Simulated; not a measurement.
**ClFGeH2···H2O: density, localisation and related maps**

The calculation's input:

```
crystal:
  periodic: [false, false, false]
  atoms:
    - { symbol: Ge, position_ang: [0.0, 0.0, 0.0] }
    - { symbol: O, position_ang: [0.0, 0.0, 2.12] }
    - { symbol: H, position_ang: [-0.9095, -0.2814, 2.4571] }
    - { symbol: H, position_ang: [1.4616, 0.0, -0.5162] }
    - { symbol: H, position_ang: [-0.73, 1.2648, -0.5162] }
    - { symbol: Cl, position_ang: [-1.0456, -1.8115, -0.7393] }
    - { symbol: F, position_ang: [0.7368, -1.7285, 0.6243] }
    - { symbol: H, position_ang: [0.4901, -1.1498, 1.6998] }
basis:
  gaussian: { orbitals: def2-SVP }
hamiltonian:
  xc: b3lyp
relax:
  f_tol: 0.15
  max_steps: 25
  restrain:
    - { distance: [0, 6], at: 1.68, k: 30.0 }
    - { distance: [7, 1], at: 1.01, k: 30.0 }
    - { distance: [0, 1], at: 2.97, k: 30.0 }
    - { distance: [7, 6], at: 2.12, k: 30.0 }
output:
  orbitals: {}
```

Run with:

```sh
dft run input.yaml --threads 2 --pin off --max-ram 3072MiB --backend cpu --events-out ev --progress --plain --runs-dir out
```

The fields are those of the run's last geometry, not of the input's.

Not at a stationary point (largest force 1.1 eV/Å).

All numbers below come from RKS B3LYP/def2-SVP.

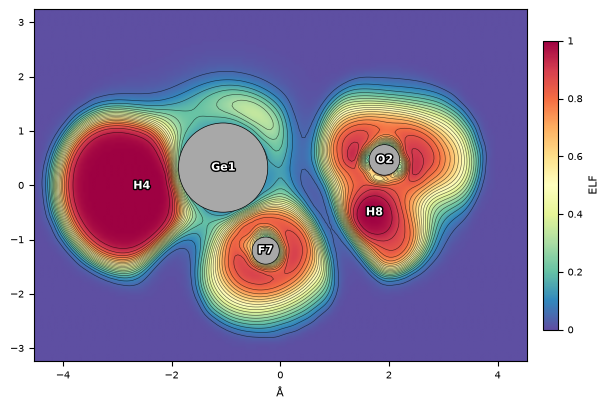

Figure 1. Electron localisation function on the plane of atoms H4, Ge1 and F7. Grey discs cover the atomic cores.

Q: What do the fields say about this system?

A:
- The plane passes through Ge, O, H and F nuclei.
- Ge1···O2 (2.97 Å): the ELF dips to about 0.05 between them.
- Ge–F (1.72 Å): the ELF peaks at about 0.80 in the valence shell of F, 0.5 Å from its nucleus, and is about 0.25 at the midpoint.
- O–H (0.99 Å): the ELF climbs to about 1 towards the hydrogen, as it does in any bond to H: a covalent bond by its length.
- Ge–H (1.54 Å): the ELF climbs to about 1 towards the hydrogen.
- The ELF also peaks beside F7 and O2, away from the bonds: lone-pair regions.

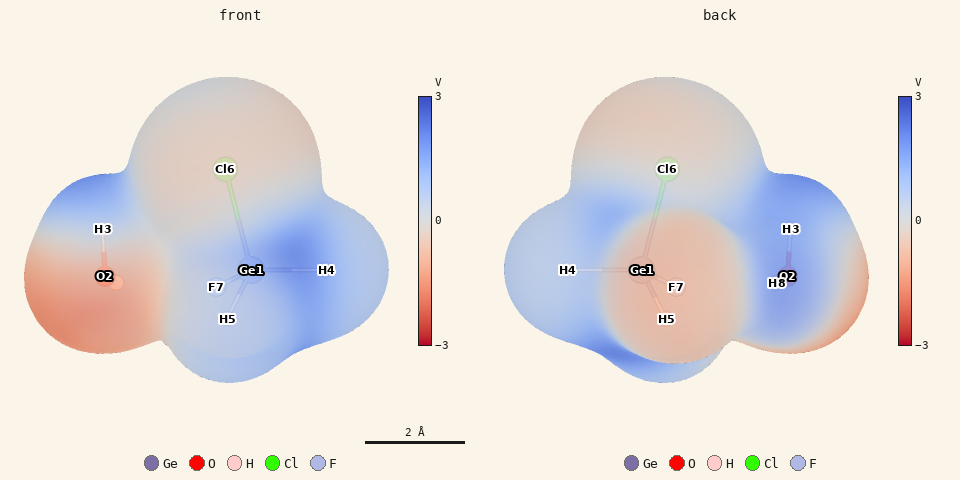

Figure 2. The molecular electrostatic potential painted on the density surface at 0.002 e/bohr³, seen from the front and from behind; red is negative and blue positive.

Q: Where is the surface potential most negative and most positive?

A: The most negative region (about −1.7 V) lies over O2, the most positive (about +2.0 V) over Ge1. O2 is a likely acceptor of a hydrogen bond.

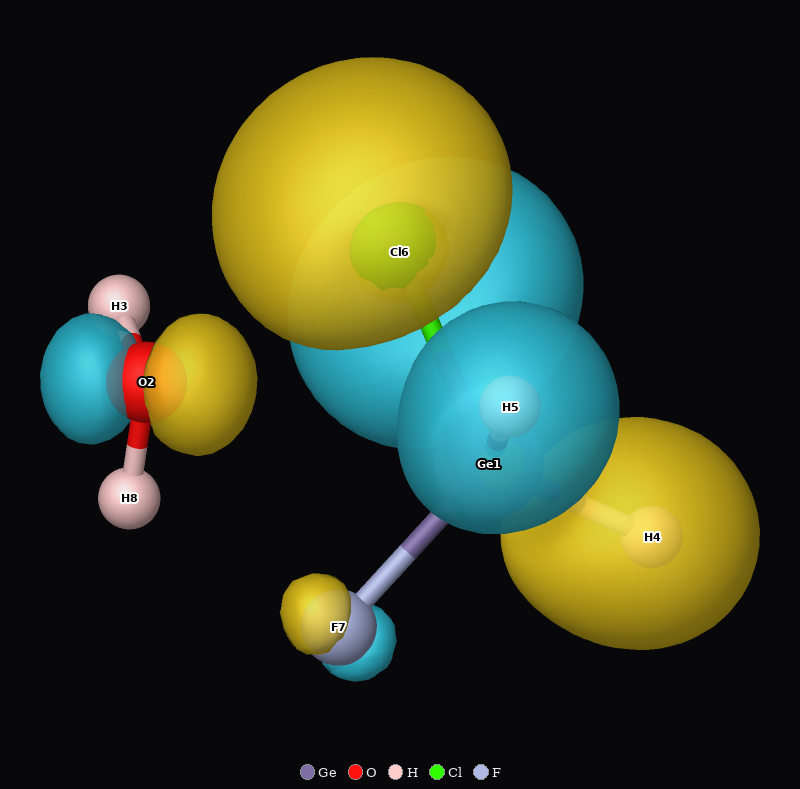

Figure 3. The HOMO−1 at ±0.1 Å⁻³ᐟ² (yellow and cyan are the two phases), seen at a tilt.

Q: What is the character of this orbital?

A: It lies mainly on Cl6 (about 65 %), Ge1 (about 10 %), H4 (about 10 %) and H5 (about 10 %). Its energy is −8.68 eV.

Run time: a run of the B3LYP/def2-SVP relaxation behind this (8 atoms in its input) needed 50 s (wall time) on 2 threads of Arm Neoverse V1, with a peak memory of 0.22 GiB. The host was shared with other jobs. The program was a development build.
